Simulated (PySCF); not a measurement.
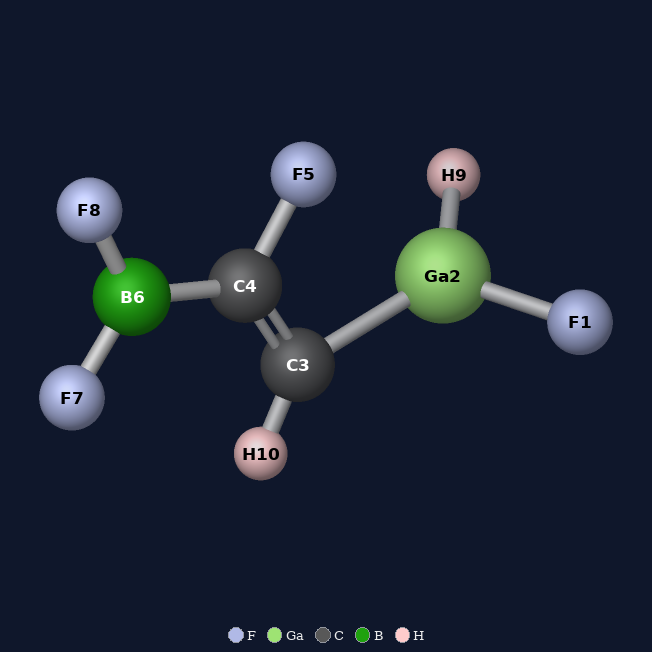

The geometry was computed by an optimisation with GFN2-xTB. No frequency run is at hand to confirm it as a minimum. Level of theory: B3LYP/pcJ-1 (pcSseg-1 on Ga) indirect spin-spin coupling, non-relativistic, gas phase (PySCF 2.14.0). Isotopes: 11B, 13C, 19F, 1H.

Give the spin–spin coupling constants of these pairs, with the number of bonds between them: F1/H9, C3/B6, C4/F7, F1/C4, F1/H10, F5/F8, F5/H10, B6/H10.

```csv
pair,bonds apart,J (Hz)
"F1, H9",2,67.7
"C3, B6",2,7.9
"C4, F7",2,58.0
"F1, C4",3,1.6
"F1, H10",3,−0.8
"F5, F8",3,−16.9
"F5, H10",3,87.6
"B6, H10",3,2.3
```

Density functionals are unreliable for couplings to fluorine, so those rows may be far off.

The geometry is semi-empirical. Around B, Ga such bond lengths and angles can be off by a tenth of an ångström or more and by several degrees, and values that hang on the shape move with them.

Run time: the PySCF run behind this (10 atoms in its input) took 2.3 min of wall time on one thread of Arm Neoverse N1, with a peak memory of 0.99 GiB. The host was shared with other jobs, which can slow a run.
